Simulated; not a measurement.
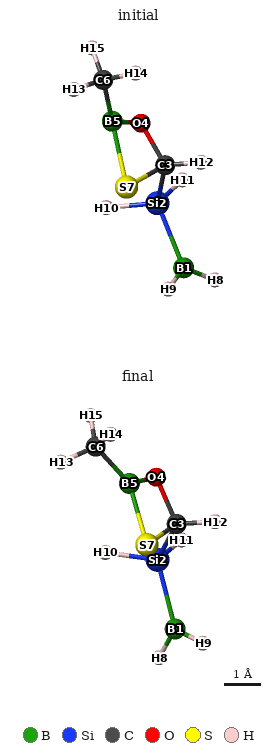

The structure of C₂H₈B₂OSSi before (top) and after (bottom) a relaxation, at one scale.

A ball-and-stick model, seen from a free direction.

The run was meant to prepare an end point of a later path (torsion) calculation, from a guessed geometry; whether the relaxed structure still is that end point isn't judged here.

Computed with RKS PBE0-D4/6-31G* in the program.

The input:
```yaml
crystal:
  periodic: [false, false, false]
  atoms:
    - { symbol: B, position_ang: [0.8089, -3.277, -0.3446] }
    - { symbol: Si, position_ang: [0.148, -1.8371, 0.8426] }
    - { symbol: C, position_ang: [-0.4564, -0.3527, -0.1611] }
    - { symbol: O, position_ang: [-0.7319, 0.6906, 0.687] }
    - { symbol: B, position_ang: [0.0297, 1.7717, 0.0996] }
    - { symbol: C, position_ang: [-0.3562, 3.2833, -0.2678] }
    - { symbol: S, position_ang: [0.9571, 0.4566, -0.9278] }
    - { symbol: H, position_ang: [0.2693, -4.2704, -0.3568] }
    - { symbol: H, position_ang: [1.658, -3.0052, -1.0573] }
    - { symbol: H, position_ang: [1.2548, -1.4325, 1.7558] }
    - { symbol: H, position_ang: [-0.9774, -2.3421, 1.6713] }
    - { symbol: H, position_ang: [-1.2131, -0.6021, -0.8488] }
    - { symbol: H, position_ang: [0.55375, 3.8795, -0.54789] }
    - { symbol: H, position_ang: [-1.07097, 3.2924, -1.07869] }
    - { symbol: H, position_ang: [-0.78693, 3.74132, 0.64323] }
basis:
  gaussian: { orbitals: "6-31G*" }
hamiltonian:
  xc: pbe0
  dispersion: d4
relax:
  f_tol: 0.015
  max_steps: 40
output:
  orbitals: {}
```

Launched with:
```bash
dft run input.yaml --threads 2 --pin off --max-ram 3072MiB --backend cpu --events-out ev --progress --plain --runs-dir out
```

> What changed between the two?

The relaxation stopped without meeting its thresholds, so the last structure isn't shown to be converged. It used up its limit of 40 steps. H8 moves most after the best rigid fit: 1.65 Å. By element the largest moves are H 1.65 Å, S 0.67 Å, O 0.54 Å, B 0.52 Å, C 0.34 Å, Si 0.16 Å. Some distances before and after: B5–S7 1.909 → 1.835 Å, O4–B5 1.447 → 1.375 Å, B1–H8 1.131 → 1.198 Å, C3–O4 1.372 → 1.434 Å. Bond angles that change, for instance: O4–B5–S7 87.7° → 98.7°, H8–B1–H9 123.9° → 117.2°, O4–C3–H12 116.1° → 109.9°. Among other motions, torsion angles change about B1–Si2 by about 75°. Over 33 accepted moves (39 points after the start) the energy falls by 121.1 kJ/mol. Largest force component: 3.8 eV/Å at the start, 0.025 eV/Å at the end. The line search rejected the trial steps at points 9, 12, 16, 20, 27, 34 of the run, counted from 0. Cost: 4.3 min on 2 threads of Intel(R) Xeon(R) Platinum 8488C (Sapphire Rapids), with other jobs on the host, peak memory 0.37 GiB.
